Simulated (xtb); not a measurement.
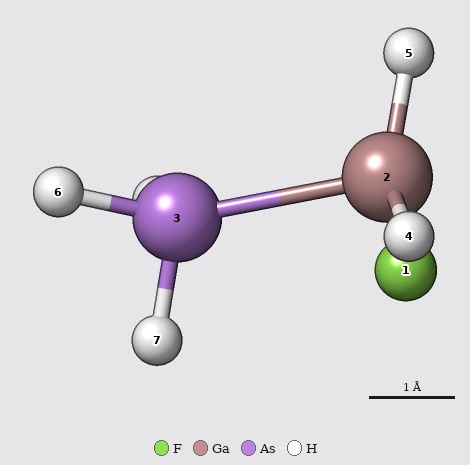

Figure 1. The structure (ball-and-stick view, seen at an oblique angle; atoms are numbered from 1 in the order of the input). Sticks mark near contacts. Bond lengths as drawn: As–Ga 2.58 Å, As–H 1.47 to 1.48 Å, F–Ga 1.77 Å and Ga–H 1.53 Å.

# Run report: GaAsH5F, frequency calculation

- system: GaAsH5F, SMILES [F][GaH2-][AsH3+]
- method: GFN1-xTB (xtb 6.7.1 later snapshot)

The geometry was optimised with GFN1-xTB.

### Output
```
* xtb version 6.7.1
   ID    Z sym.   atoms
    1    9 F      1
    2   31 Ga     2
    3   33 As     3
    4    1 H      4-8

           -------------------------------------------------
          |                Calculation Setup                |
           -------------------------------------------------

          program call               : xtb struc.xyz --input input.inp --gfn 1 --hess
          coordinate file            : struc.xyz
          omp threads                :                     1

           -------------------------------------------------
          |                 G F N 1 - x T B                 |
           -------------------------------------------------

      * Hamiltonian:
        H0-scaling (s, p, d)           1.850000    2.250000    2.000000
        zeta-weighting                 0.000000
      * Dispersion:
        s8                             2.400000
        a1                             0.630000
        a2                             5.000000
        s9                             0.000000
      * Repulsion:
        kExp                           1.500000
        rExp                           1.000000
      * Coulomb:
        alpha                          2.000000
        third order                    atomic
        anisotropic                    false
      * Halogen bond correction:
        rad-scale                      1.300000
        damping                        0.440000

          ...................................................
          :                      SETUP                      :
          :.................................................:
          :  # basis functions                  34          :
          :  # atomic orbitals                  32          :
          :  # shells                           18          :
          :  # electrons                        20          :
          :  # halogen bonds                     0          :
          :  max. iterations                   250          :
          :  Hamiltonian                  GFN1-xTB          :
          :  restarted?                      false          :
          :  GBSA solvation                  false          :
          :  PC potential                    false          :
          :  electronic temp.          300.0000000     K    :
          :  accuracy                    1.0000000          :
          :  -> integral cutoff          0.2500000E+02      :
          :  -> integral neglect         0.1000000E-07      :
          :  -> SCF convergence          0.1000000E-05 Eh   :
          :  -> wf. convergence          0.2000000E-04 e    :
          :  Broyden damping             0.4000000          :
          :  net charge                          0          :
          :  unpaired electrons                  0          :
          ...................................................

 iter      E             dE          RMSdq      gap      omega  full diag
   1    -11.5032950 -0.115033E+02  0.420E+00    6.82       0.0  T
   2    -11.4801284  0.231666E-01  0.349E+00    4.25       1.0  T
   3    -11.6013691 -0.121241E+00  0.180E+00    6.58       1.0  T
   4    -11.6243949 -0.230258E-01  0.223E-01    5.78       1.0  T
   5    -11.6244745 -0.795395E-04  0.356E-02    5.83       1.0  T
   6    -11.6244850 -0.105777E-04  0.123E-02    5.82       2.9  T
   7    -11.6244865 -0.148012E-05  0.448E-03    5.82       7.9  T
   8    -11.6244865  0.711918E-08  0.171E-03    5.82      20.7  T
   9    -11.6244866 -0.430765E-07  0.177E-05    5.82    2001.0  T
  10    -11.6244866 -0.176215E-11  0.216E-06    5.82   16388.7  T

   *** convergence criteria satisfied after 10 iterations ***

         #    Occupation            Energy/Eh            Energy/eV
      -------------------------------------------------------------
         1        2.0000           -0.7633390             -20.7715
       ...           ...                  ...                  ...
         4        2.0000           -0.5196935             -14.1416
         5        2.0000           -0.5169958             -14.0682
         6        2.0000           -0.4797200             -13.0538
         7        2.0000           -0.4752111             -12.9312
         8        2.0000           -0.4607336             -12.5372
         9        2.0000           -0.4530308             -12.3276
        10        2.0000           -0.4380526             -11.9200 (HOMO)
        11                         -0.2240820              -6.0976 (LUMO)
        12                         -0.2029389              -5.5222
        13                         -0.1637435              -4.4557
        14                         -0.1244623              -3.3868
        15                         -0.1206684              -3.2836
       ...                                ...                  ...
        32                          1.3575902              36.9419
      -------------------------------------------------------------
                  HL-Gap            0.2139706 Eh            5.8224 eV
             Fermi-level           -0.3310673 Eh           -9.0088 eV

 SCC (total)                   0 d,  0 h,  0 min,  0.005 sec
 SCC setup                      ...        0 min,  0.000 sec (  1.333%)
 Dispersion                     ...        0 min,  0.000 sec (  0.547%)
 classical contributions        ...        0 min,  0.000 sec (  0.120%)
 integral evaluation            ...        0 min,  0.001 sec ( 22.900%)
 iterations                     ...        0 min,  0.002 sec ( 35.490%)
 molecular gradient             ...        0 min,  0.002 sec ( 37.210%)
 printout                       ...        0 min,  0.000 sec (  2.212%)

         :::::::::::::::::::::::::::::::::::::::::::::::::::::
         ::                     SUMMARY                     ::
         :::::::::::::::::::::::::::::::::::::::::::::::::::::
         :: total energy             -11.586494975250 Eh    ::
         :: gradient norm              0.000164989639 Eh/a0 ::
         :: HOMO-LUMO gap              5.822435480029 eV    ::
         ::.................................................::
         :: SCC energy               -11.624486558769 Eh    ::
         :: -> electrostatic           0.044542631263 Eh    ::
         :: repulsion energy           0.040076983992 Eh    ::
         :: dispersion energy         -0.002085400473 Eh    ::
         :: halogen bond corr.         0.000000000000 Eh    ::
         :: add. restraining           0.000000000000 Eh    ::
         :: total charge               0.000000000000 e     ::
         :::::::::::::::::::::::::::::::::::::::::::::::::::::

           -------------------------------------------------
          |                Numerical Hessian                |
           -------------------------------------------------
step length          :   0.00500
SCC accuracy         :   0.30000
Hessian scale factor :   1.00000
frozen atoms in %    :   0.00000    0
RMS gradient         :   0.00016
estimated CPU  time      0.00 min

writing file <hessian>, containing the non-mass-weighted Hessian matrix in atomic units (Eₕ/Bohr²).

 projected vibrational frequencies (cm⁻¹)
eigval :       -0.00    -0.00    -0.00    -0.00     0.00     0.00
eigval :       95.14   108.36   156.45   194.33   249.77   436.03
eigval :      457.84   474.93   577.08   697.30   985.45  1039.52
eigval :     1047.05  1994.97  2046.19  2123.15  2192.02  2206.71
           -------------------------------------------------
          |                Property Printout                |
           -------------------------------------------------

    * Orbital Energies and Occupations

         #    Occupation            Energy/Eh            Energy/eV
      -------------------------------------------------------------
         1        2.0000           -0.7633390             -20.7715
         2        2.0000           -0.7555729             -20.5602
         3        2.0000           -0.5517036             -15.0126
         4        2.0000           -0.5196934             -14.1416
         5        2.0000           -0.5169958             -14.0682
         6        2.0000           -0.4797200             -13.0538
         7        2.0000           -0.4752111             -12.9312
         8        2.0000           -0.4607336             -12.5372
         9        2.0000           -0.4530308             -12.3276
        10        2.0000           -0.4380525             -11.9200 (HOMO)
        11                         -0.2240820              -6.0976 (LUMO)
        12                         -0.2029389              -5.5222
        13                         -0.1637435              -4.4557
        14                         -0.1244623              -3.3868
        15                         -0.1206684              -3.2836
        16                         -0.1129729              -3.0741
        17                         -0.1050849              -2.8595
        18                         -0.1032504              -2.8096
        19                         -0.0968983              -2.6367
        20                         -0.0516284              -1.4049
        21                         -0.0453906              -1.2351
       ...                                ...                  ...
        32                          1.3575902              36.9419
      -------------------------------------------------------------
                  HL-Gap            0.2139706 Eh            5.8224 eV
             Fermi-level           -0.3310673 Eh           -9.0088 eV

  Mulliken/CM5 charges         n(s)   n(p)   n(d)
     1     -0.40719 -0.42364   1.791  5.616  0.000
     2      0.40563  0.29989   1.156  1.248  0.191
     3      0.10794 -0.09450   1.749  3.005  0.138
     4     -0.10652 -0.04541   1.107  0.000  0.000
     5     -0.10654 -0.04543   1.107  0.000  0.000
     6      0.02145  0.08748   0.979  0.000  0.000
     7      0.04228  0.11045   0.958  0.000  0.000
     8      0.04294  0.11117   0.957  0.000  0.000

Wiberg/Mayer (AO) data.
largest (>0.10) Wiberg bond orders for each atom

 ---------------------------------------------------------------------------
     #   Z sym  total        # sym  WBO       # sym  WBO       # sym  WBO
 ---------------------------------------------------------------------------
     1   9      1.047 --     2      0.865     3      0.108
     2  31      3.134 --     5      0.881     4      0.881     1      0.865
                             3      0.422
     3  33      3.407 --     7      0.952     8      0.951     6      0.941
                             2      0.422     1      0.108
     4   1      0.991 --     2      0.881
     5   1      0.991 --     2      0.881
     6   1      0.999 --     3      0.941
     7   1      0.997 --     3      0.952
     8   1      0.997 --     3      0.951
 ---------------------------------------------------------------------------

Topologies differ in total number of bonds
Writing topology from bond orders to xtbtopo.mol

 dipole moment from electron density (au)
     X       Y       Z
   1.4498  -0.1068   0.7896  total (Debye):    4.205

           -------------------------------------------------
          |               Frequency Printout                |
           -------------------------------------------------
 projected vibrational frequencies (cm⁻¹)
eigval :       -0.00    -0.00    -0.00    -0.00     0.00     0.00
eigval :       95.14   108.36   156.45   194.33   249.77   436.03
eigval :      457.84   474.93   577.08   697.30   985.45  1039.52
eigval :     1047.05  1994.97  2046.19  2123.15  2192.02  2206.71
 reduced masses (amu)
    1:      8.30    2:      8.82    3:     12.97    4:     15.71    5:     13.44    6:     11.01
    7:      6.18    8:      1.09    9:     20.96   10:      1.04   11:      1.20   12:      1.04
   13:     12.63   14:      1.13   15:      1.07   16:      1.03   17:      1.04   18:      1.01
   19:      1.02   20:      1.03   21:      1.01   22:      1.02   23:      1.02   24:      1.02
 IR intensities (km·mol⁻¹)
    1:      0.42    2:      1.69    3:      0.40    4:      0.99    5:      2.11    6:      1.95
Refinement of some symmetry elements was terminated before convergence was reached.
Some symmetry elements may remain unidentified.
Molecule has no symmetry elements
It seems to be the C1 point group
    7:     24.63    8:      2.61    9:     37.45   10:      2.16   11:      5.38   12:     13.51
   13:    158.35   14:    125.16   15:    418.13   16:    326.52   17:    204.77   18:     62.68
   19:     51.98   20:    711.20   21:    112.43   22:    565.99   23:    399.91   24:    518.56
 Raman intensities (Ä⁴*amu⁻¹)
    1:      0.00    2:      0.00    3:      0.00    4:      0.00    5:      0.00    6:      0.00
    7:      0.00    8:      0.00    9:      0.00   10:      0.00   11:      0.00   12:      0.00
   13:      0.00   14:      0.00   15:      0.00   16:      0.00   17:      0.00   18:      0.00
   19:      0.00   20:      0.00   21:      0.00   22:      0.00   23:      0.00   24:      0.00
 output can be read by thermo (or use thermo option).
 writing <g98.out> molden fake output.
 recommended (thermochemical) frequency scaling factor: 1.0
           -------------------------------------------------
          |             Thermodynamic Functions             |
           -------------------------------------------------

c1  symmetry found (for desy threshold:  0.50E-01) used in thermo

          ...................................................
          :                      SETUP                      :
          :.................................................:
          :  # frequencies                          18      :
          :  # imaginary freq.                       0      :
          :  linear?                             false      :
          :  only rotor calc.                    false      :
          :  symmetry                               c1      :
          :  rotational number                       1      :
          :  scaling factor                  1.0000000      :
          :  rotor cutoff                   50.0000000 cm⁻¹ :
          :  imag. cutoff                  -20.0000000 cm⁻¹ :
          :.................................................:

    mode    ω/cm⁻¹     T·S(HO)/kcal·mol⁻¹    T·S(FR)/kcal·mol⁻¹   T·S(vib)
   ------------------------------------------------------------------------
       1     95.14    -1.05889 ( 92.91%)    -0.86574 (  7.09%)    -1.04520
       2    108.36    -0.98334 ( 95.66%)    -0.82723 (  4.34%)    -0.97657
       3    156.45    -0.77288 ( 98.97%)    -0.71848 (  1.03%)    -0.77232
       4    194.33    -0.65178 ( 99.56%)    -0.65427 (  0.44%)    -0.65179
       5    249.77    -0.51646 ( 99.84%)    -0.57996 (  0.16%)    -0.51657
   ------------------------------------------------------------------------

   temp. (K)  partition function   enthalpy   heat capacity  entropy
                                   cal/mol     cal/K/mol   cal/K/mol   J/K/mol
 298.15  VIB   47.4                 2709.450     16.332     16.687
         ROT  0.178E+06              888.727      2.981     27.003
         INT  0.843E+07             3598.178     19.313     43.690
         TR   0.670E+26             1481.212      4.968     41.277
         TOT                        5079.3903    24.2813    84.9664   355.4995

       T/K    H(0)-H(T)+PV         H(T)/Eh          T*S/Eh         G(T)/Eh
   ------------------------------------------------------------------------
    298.15    0.809452E-02    0.470108E-01    0.403703E-01    0.664055E-02
   ------------------------------------------------------------------------

         :::::::::::::::::::::::::::::::::::::::::::::::::::::
         ::                  THERMODYNAMIC                  ::
         :::::::::::::::::::::::::::::::::::::::::::::::::::::
         :: total free energy         -11.579854420833 Eh   ::
         ::.................................................::
         :: total energy              -11.586494975250 Eh   ::
         :: zero point energy           0.038916313053 Eh   ::
         :: G(RRHO) w/o ZPVE           -0.032275758637 Eh   ::
         :: G(RRHO) contrib.            0.006640554416 Eh   ::
         :::::::::::::::::::::::::::::::::::::::::::::::::::::

           -------------------------------------------------
          | TOTAL ENERGY              -11.586494975250 Eh   |
          | TOTAL ENTHALPY            -11.539484138536 Eh   |
          | TOTAL FREE ENERGY         -11.579854420833 Eh   |
          | GRADIENT NORM               0.000164982363 Eh/α |
          | HOMO-LUMO GAP               5.822435656639 eV   |
           -------------------------------------------------

------------------------------------------------------------------------
------------------------------------------------------------------------
 total:
 *  cpu-time:     0 d,  0 h,  0 min,  0.182 sec
 * ratio c/w:     0.999 speedup
 SCF:
 *  cpu-time:     0 d,  0 h,  0 min,  0.005 sec
 * ratio c/w:     0.998 speedup
 analytical hessian:
 *  cpu-time:     0 d,  0 h,  0 min,  0.173 sec
 * ratio c/w:     0.999 speedup
```

### File vibspectrum
```
$vibrational spectrum
#  mode     symmetry     wave number   IR intensity    selection rules
#                         cm**(-1)      (km*mol⁻¹)        IR
     1                      -0.00         0.00000          -
     2                      -0.00         0.00000          -
     3                      -0.00         0.00000          -
     4                      -0.00         0.00000          -
     5                       0.00         0.00000          -
     6                       0.00         0.00000          -
     7        a             95.14        24.62766         YES
     8        a            108.36         2.60555         YES
     9        a            156.45        37.44790         YES
    10        a            194.33         2.16142         YES
    11        a            249.77         5.37963         YES
    12        a            436.03        13.50715         YES
    13        a            457.84       158.35218         YES
    14        a            474.93       125.16022         YES
    15        a            577.08       418.13303         YES
    16        a            697.30       326.52061         YES
    17        a            985.45       204.76685         YES
    18        a           1039.52        62.68073         YES
    19        a           1047.05        51.98209         YES
    20        a           1994.97       711.20078         YES
    21        a           2046.19       112.43326         YES
    22        a           2123.15       565.99349         YES
    23        a           2192.02       399.90616         YES
    24        a           2206.71       518.56453         YES
$end
```

### Standard error
```
normal termination of xtb
```

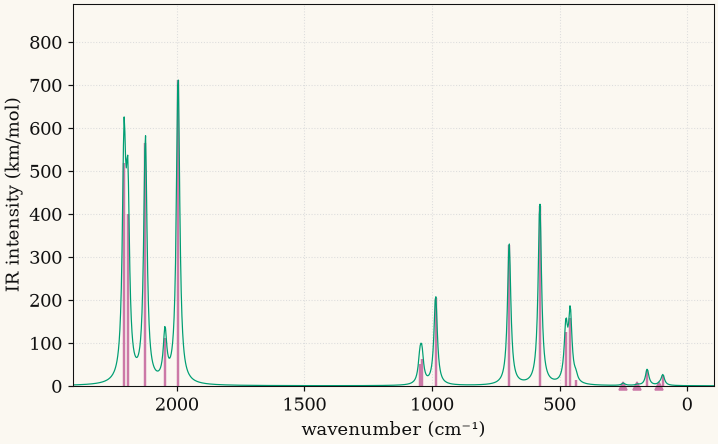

Figure 2. Harmonic infrared spectrum, unscaled: sticks (degenerate modes added up, dark ones marked on the axis) with a Lorentzian envelope of 16 cm⁻¹ full width, scaled to the tallest stick. 18 modes from 95 to 2207 cm⁻¹, none imaginary. The strongest line is at 1995 cm⁻¹ (711 km/mol).

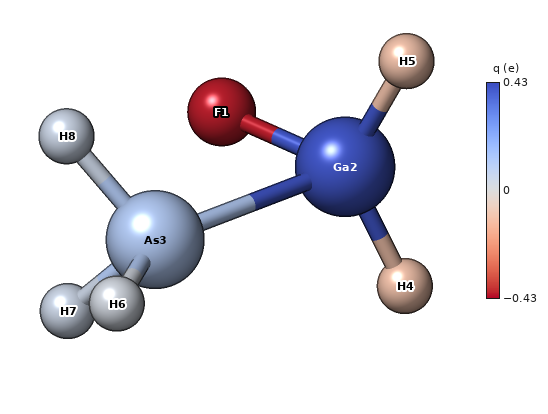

Figure 3. Mulliken charges, as the colour of each atom (ball-and-stick view, seen at a tilt; atoms are numbered from 1 in the order of the input). By element: F −0.41, Ga +0.41, As +0.11 and H −0.11 to +0.04 e.

This output came from the following input.

### Input file (struc.xyz)
```
8

F     -1.827566    -0.258577    -0.636105
Ga    -0.565137     0.895326    -1.084999
As     0.684110    -0.444889     0.737905
H      0.104715     0.527456    -2.410302
H     -0.816430     2.283182    -0.492540
H      1.954318    -0.567163     1.477703
H      0.603242    -1.882518     0.460891
H     -0.137262    -0.552808     1.947457
```

### File .CHRG
```
0
```

### File .UHF
```
0
```

### File input.inp
```
$symmetry
   desy=0.05
$end
```

Launch command:
```bash
xtb struc.xyz --input input.inp --gfn 1 --hess > xtb.out 2> xtb.err
```

### Summary

```tsv
quantity	value
outcome	converged
electrons treated	20
total energy	−11.586495 hartree
dispersion energy	−0.002085 hartree
basis functions	34
HOMO	−11.92 eV
LUMO	−6.10 eV
zero-point energy	0.038916 hartree
dipole moment	4.20 D
wavenumbers, lowest and highest	95 and 2207 cm⁻¹
hardware	1 thread of Arm Neoverse V2, 24 GiB of memory available, shared host
peak memory	0.073 GiB
```

### Notes

Settings chosen away from the usual ones: method = gfn1-xtb; task = frequencies; x = {"symmetry_threshold": 0.05}; geo = {"prev": "A"}.
